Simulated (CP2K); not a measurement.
**PM6 run of CH4BrFSi2 (SMILES F[Si]1(Br)C[SiH2]1)**

What is the vertical singlet–triplet gap of CH4BrFSi2 at PM6? 

The results are computed with CP2K 2026.2.

2 further runs of the same task are left out: 2 set aside as unsound or not needed.

## Step 1: Starting point

CH4BrFSi2 has 9 atoms, charge 0, and is taken as a singlet. As SMILES, `F[Si]1(Br)C[SiH2]1`. The shape comes from a force field and isn't a relaxed structure.

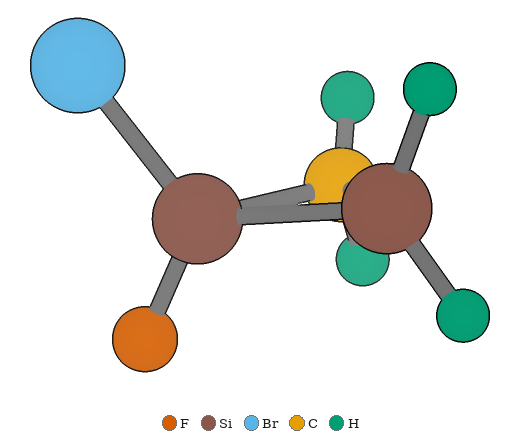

The structure, seen from a chosen angle (fluorine orange, silicon brown, bromine blue, carbon amber, hydrogen teal).

## Step 2: Energy and forces at PM6

molecule.xyz reads:

```xyz
9

F     -2.363200     0.309800    -0.026200
Si    -1.038200    -0.050800     0.645100
Br    -0.884500     0.414600     2.748400
C      0.400800     0.743700    -0.291100
Si     0.591100    -1.067600    -0.520000
H      0.026600     1.296100    -1.173300
H      1.102000     1.259900     0.296100
H      0.422500    -1.455400    -1.922900
H      1.831300    -1.496500     0.226800
```

calc.inp reads:

```
&GLOBAL
  PROJECT_NAME calc
  RUN_TYPE ENERGY_FORCE
  PRINT_LEVEL MEDIUM
&END GLOBAL
&FORCE_EVAL
  METHOD QS
  &DFT
    CHARGE 0
    MULTIPLICITY 1
    ! Quickstep
    &QS
      METHOD PM6
      EPS_DEFAULT 1.0E-10
      &SE
        &COULOMB
          CUTOFF [angstrom] 50
          RC_RANGE [angstrom] 0
        &END COULOMB
        &EXCHANGE
          CUTOFF [angstrom] 50
          RC_RANGE [angstrom] 0
        &END EXCHANGE
      &END SE
    &END QS
    &POISSON
      PERIODIC NONE
      POISSON_SOLVER ANALYTIC
    &END POISSON
    ! SCF settings
    &SCF
      SCF_GUESS ATOMIC
      EPS_SCF 1.0E-06
      MAX_SCF 50
      &OT ON
        MINIMIZER DIIS
        PRECONDITIONER FULL_SINGLE_INVERSE
      &END OT
      &OUTER_SCF
        EPS_SCF 1.0E-06
        MAX_SCF 5
      &END OUTER_SCF
    &END SCF
    &PRINT
      &MOMENTS
        PERIODIC F
        REFERENCE COM
        MAX_MOMENT 1
      &END MOMENTS
      &MO_CUBES
        NLUMO 5
        NHOMO -1
        WRITE_CUBE F
      &END MO_CUBES
      &HIRSHFELD OFF
      &END HIRSHFELD
    &END PRINT
  &END DFT
  ! structure
  &SUBSYS
    ! vacuum box
    &CELL
      ABC [angstrom] 16.2 14.8 16.7
      PERIODIC NONE
    &END CELL
    &TOPOLOGY
      COORD_FILE_NAME molecule.xyz
      COORD_FILE_FORMAT XYZ
      &CENTER_COORDINATES
      &END CENTER_COORDINATES
    &END TOPOLOGY
  &END SUBSYS
  &PRINT
    &FORCES ON
    &END FORCES
  &END PRINT
&END FORCE_EVAL
```

Command:

```sh
$ OMP_NUM_THREADS=1 cp2k.psmp -i calc.inp > calc.out 2>&1
```

Log:

```text
CP2K| version string:                                       CP2K version 2026.2
[...]
 GLOBAL| Method name                                                        CP2K
[...]
 GLOBAL| Run type                                                   ENERGY_FORCE
[...]
                             - Atoms:                                          9
[...]
                             - Spherical basis functions:                     39
[...]
 Number of electrons:                                                         30
[...]
     1 OT DIIS     0.80E-01    0.0     0.25556058       -32.9516190391 -3.30E+01
[...]
    13 OT DIIS     0.80E-01    0.0     0.00000090       -37.6342802642 -3.28E-10
  *** SCF run converged in    13 steps ***
  Core-core repulsion energy [eV]:                           1703.33674023104095
  Core Hamiltonian energy [eV]:                             -1660.63895995468647
  Two-electron integral energy [eV]:                        -2133.55725341932066
  Electronic energy [eV]:                                   -2727.41758666434680
  Total energy [eV]:                                        -1024.08084643330585
  Atomic reference energy [eV]:                              1019.99152839851774
  Heat of formation [kcal/mol]:                               -94.30192161260213
[...]
 SE_DIPOLE| Moment [Debye]         -1.14827430       1.21361797       0.90493880
 SE_DIPOLE| Derivative [a.u.]       0.00000000       0.00000000       0.00000000
 *** WARNING in qs_scf_post_se.F:140 :: Printing of MO cube files not ***
 *** implemented for Semi-Empirical method.                           ***
 ENERGY| Total FORCE_EVAL ( QS ) energy [hartree]            -37.634280264273627
 FORCES| Atomic forces [hartree/bohr]
 FORCES|   Atom     x               y               z               |f|
 FORCES|      1 -2.36499703E-02  2.52571289E-04 -7.02445568E-03   2.46724111E-02
 FORCES|      2  7.19434031E-02 -1.97514007E-02 -2.04960096E-02   7.73696161E-02
 FORCES|      3 -4.94004453E-03 -3.79815092E-03  1.05622129E-03   6.32025267E-03
 FORCES|      4 -3.19330335E-02 -7.59328989E-03 -5.27457270E-03   3.32445153E-02
 FORCES|      5 -3.19295046E-02  2.15531025E-02  3.52246289E-02   5.21996549E-02
 FORCES|      6  6.85757413E-03  8.27557101E-03 -7.19604462E-04   1.07716865E-02
 FORCES|      7  1.79352803E-02  2.06351238E-02  8.05161287E-03   2.85010716E-02
 FORCES|      8  3.06566247E-03 -1.08250305E-02 -3.09532654E-03   1.16687882E-02
 FORCES|      9 -7.34936700E-03 -8.74849657E-03 -7.72249413E-03   1.37908050E-02
 FORCES| Sum     8.18789481E-16  1.38777878E-16 -3.19189120E-16
 FORCES| Total atomic force                                       8.89695008E-16
[...]
```

Wall time 2.1 s (1 thread of Intel Xeon Platinum 8375C at 2.90GHz (Ice Lake), shared host); peak memory 0.19 GiB.

## Step 3: The triplet

molecule.xyz is that of step 2.

gas.inp reads:

```
&GLOBAL
    PROJECT gas
    RUN_TYPE ENERGY_FORCE
    PRINT_LEVEL MEDIUM
&END GLOBAL

&FORCE_EVAL
    METHOD Quickstep
    &DFT
        CHARGE 0
        MULTIPLICITY 3
        UKS T
        &QS
            METHOD PM6
            EPS_DEFAULT 1.0E-10
            &SE
                &COULOMB
                    CUTOFF [angstrom] 50
                    RC_RANGE [angstrom] 0
                &END COULOMB
                &EXCHANGE
                    CUTOFF [angstrom] 50
                    RC_RANGE [angstrom] 0
                &END EXCHANGE
            &END SE
        &END QS
        &POISSON
            PERIODIC NONE
            POISSON_SOLVER ANALYTIC
        &END POISSON
        &SCF
            SCF_GUESS ATOMIC
            EPS_SCF 1.0E-06
            MAX_SCF 150
            &DIAGONALIZATION
                ALGORITHM STANDARD
            &END DIAGONALIZATION
            &MIXING
                METHOD DIRECT_P_MIXING
                ALPHA 0.4
            &END MIXING
        &END SCF
        &PRINT
            &MOMENTS
                PERIODIC F
                REFERENCE COM
                MAX_MOMENT 1
            &END MOMENTS
            &MO ON
                ENERGIES T
                OCCUPATION_NUMBERS T
                NDIGITS 6
                &EACH
                    QS_SCF 0
                &END EACH
                ADD_LAST NUMERIC
            &END MO
            &HIRSHFELD OFF
            &END HIRSHFELD
        &END PRINT
    &END DFT
    &SUBSYS
        &CELL
            ABC [angstrom] 16.2 14.8 16.7
            PERIODIC NONE
        &END CELL
        &TOPOLOGY
            COORD_FILE_NAME molecule.xyz
            COORD_FILE_FORMAT XYZ
            &CENTER_COORDINATES
            &END CENTER_COORDINATES
        &END TOPOLOGY
    &END SUBSYS
    &PRINT
        &FORCES ON
        &END FORCES
    &END PRINT
&END FORCE_EVAL
```

Command:

```sh
$ OMP_NUM_THREADS=1 cp2k.psmp -i gas.inp > gas.out 2>&1
```

Log:

```text
CP2K| version string:                                       CP2K version 2026.2
[...]
 GLOBAL| Method name                                                        CP2K
[...]
 GLOBAL| Run type                                                   ENERGY_FORCE
[...]
                             - Atoms:                                          9
[...]
                             - Spherical basis functions:                     39
[...]
 Number of electrons:                                                         16
[...]
     1 P_Mix/Diag. 0.40E+00    0.0     0.47249563       -32.3351958174 -3.23E+01
[...]
    27 DIIS/Diag.  0.24E-06    0.0     0.00000086       -37.5648563710  1.42E-11
  *** SCF run converged in    27 steps ***
  Core-core repulsion energy [eV]:                           1703.33674023104095
  Core Hamiltonian energy [eV]:                             -1657.31782347976718
  Two-electron integral energy [eV]:                        -2136.42128595773329
  Electronic energy [eV]:                                   -2725.52846645863383
  Total energy [eV]:                                        -1022.19172622759288
  Atomic reference energy [eV]:                              1019.99152839851774
  Heat of formation [kcal/mol]:                               -50.73777129697136
[...]
 SE_DIPOLE| Moment [Debye]         -2.09370766       0.63956513       1.71769108
 SE_DIPOLE| Derivative [a.u.]       0.00000000       0.00000000       0.00000000
 ENERGY| Total FORCE_EVAL ( QS ) energy [hartree]            -37.564856371003245
 FORCES| Atomic forces [hartree/bohr]
 FORCES|   Atom     x               y               z               |f|
 FORCES|      1 -1.52093885E-02  8.70553333E-04 -8.35993450E-03   1.73773377E-02
 FORCES|      2  6.15162679E-03  8.39033713E-03  1.82914461E-02   2.10432239E-02
 FORCES|      3 -5.97637575E-04 -4.83031562E-03 -8.09325162E-04   4.93397678E-03
 FORCES|      4 -1.96395939E-02 -2.17216115E-02 -2.00216388E-02   3.54740479E-02
 FORCES|      5  1.35774967E-02  4.36003966E-04  1.03284761E-02   1.70650501E-02
 FORCES|      6  3.41682103E-03  8.31247979E-03  7.88782492E-05   8.98766977E-03
 FORCES|      7  1.59723655E-02  1.87921424E-02  1.28083016E-02   2.77905319E-02
 FORCES|      8  1.10202358E-03 -6.03568990E-03 -5.51919314E-03   8.25260574E-03
 FORCES|      9 -4.77371359E-03 -4.21389956E-03 -6.79701044E-03   9.31368036E-03
 FORCES| Sum     2.56739074E-16  0.00000000E+00 -2.77555756E-16
 FORCES| Total atomic force                                       3.78090135E-16
[...]
```

It took 1.4 s on 1 thread of Intel Xeon Platinum 8375C at 2.90GHz (Ice Lake), shared host; peak memory 0.19 GiB.

## Step 4: Results

At PM6:

| quantity | value |
| --- | --- |
| singlet: total energy | -37.63428 Eh |
| singlet: dipole moment | 1.90 D |
| singlet: heat of formation at this unrelaxed shape | -94.3 kcal/mol |
| singlet: largest force on an atom | 3.979 eV/Å |
| triplet: total energy | -37.56486 Eh |
| triplet: dipole moment | 2.78 D |
| triplet: HOMO energy (highest over α and β) | -6.06 eV |
| triplet: heat of formation at this unrelaxed shape | -50.7 kcal/mol |
| triplet: largest force on an atom | 1.824 eV/Å |
| vertical energy of the triplet above the singlet | 1.889 eV |

What this shows: At this shape the triplet lies 1.89 eV (44 kcal/mol) above the singlet. The largest force (singlet) is 3.98 eV/Å: the shape isn't a stationary point for this species at this level.
